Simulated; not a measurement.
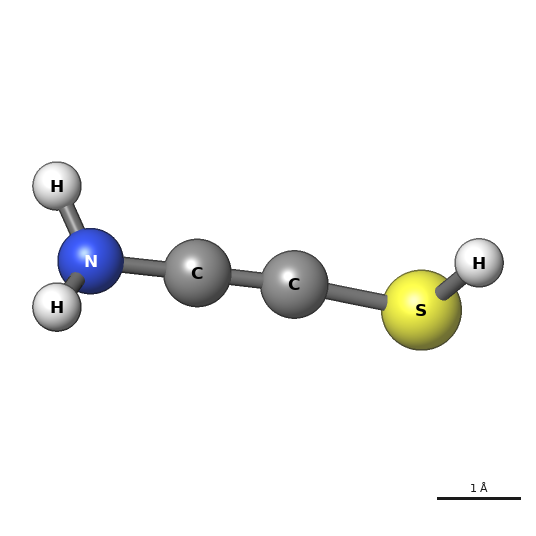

A ball-and-stick model of a molecule. Every bond is drawn as one stick, whatever its order.

Description:

The molecule is C₂H₃NS. Coordination, clear cases only: 1 C linear; 1 S bent.

The parts below concern this one geometry. Atoms keep their numbers from picture to picture. The geometry was computed by an optimisation with PBE0-D4/def2-TZVP. No frequency run is at hand to confirm it as a minimum.

Electronic properties

No frequency run is at hand to confirm it as a minimum. Method: RKS PBE0-D4/def2-TZVPP.

Predict the main results.

- HOMO energy (Kohn–Sham orbital): −6.44 eV
- LUMO energy (Kohn–Sham orbital): 0.54 eV
- HOMO–LUMO gap: 6.99 eV
- dispersion correction: −9.6 kJ/mol

Dipole moment

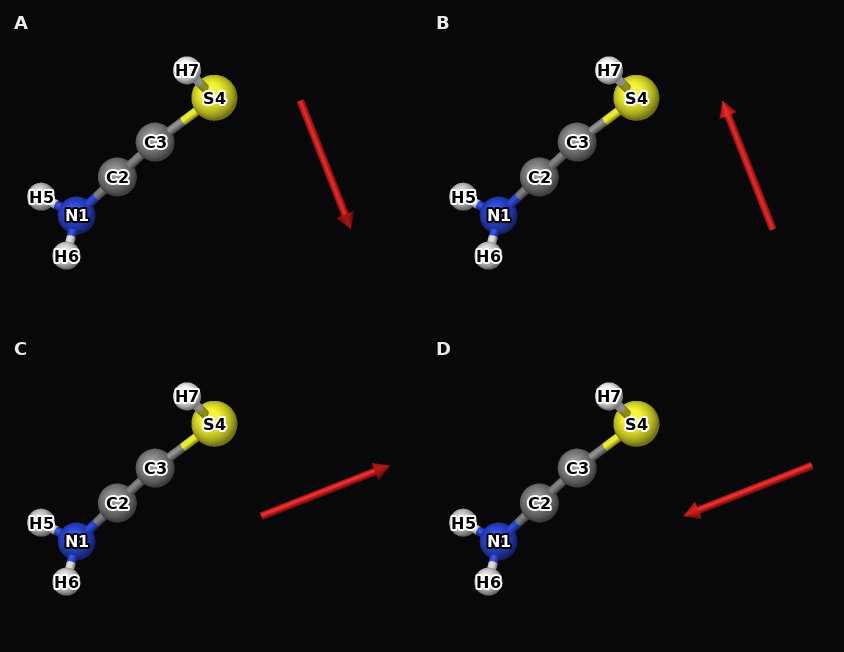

The same molecule four times, each with an arrow. No frequency run is at hand to confirm it as a minimum. Properties computed with RKS PBE0-D4/def2-TZVP.

Question: Which arrow points along the dipole moment, from the negative to the positive end?

Answer: D. The dipole moment is 2.71 D; it points from the side of S4 to the side of H5, H6 (the outermost atoms at the two ends).

Charges

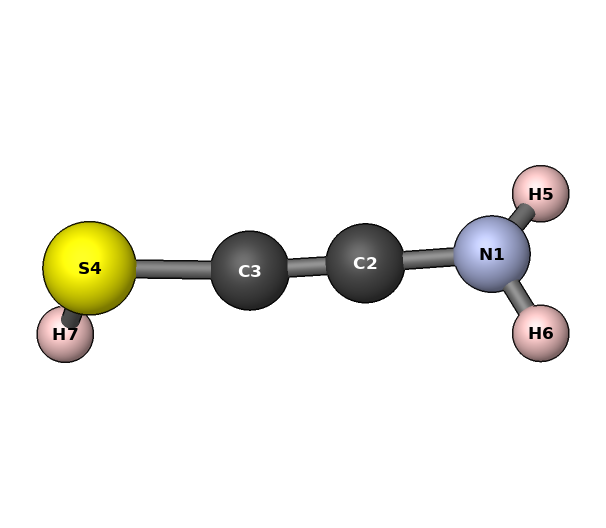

The questions are on Mulliken charges. No frequency run is at hand to confirm it as a minimum. Level of theory: RKS PBE0-D4/def2-TZVP.

Question: Which atom carries the highest charge (most positive or least negative)?

Answer: H5, H6 (0.26 e).

Question: And the lowest?

Answer: N1 (−0.46 e).

List the Mulliken charges.

| atom | value (e) |
| --- | --- |
| N1 | −0.46 |
| C2 | 0.20 |
| C3 | −0.29 |
| S4 | −0.13 |
| H5 | 0.26 |
| H6 | 0.26 |
| H7 | 0.15 |

Mulliken values depend strongly on the basis set and can even reverse the polarity of a bond.

Wall-clock times with 7 atoms in the input: PBE0-D4/def2-TZVPP, 2 s; PBE0-D4/def2-TZVP, 18 s. They ran on 2 threads of Arm Neoverse V2. Launch command: `dft run in.yaml --threads 2 --pin off --events-out ev --progress --plain --max-ram 4352MiB`. Each time covers all that its run computed. The hosts were shared, so the times are rough. The program was a development build.
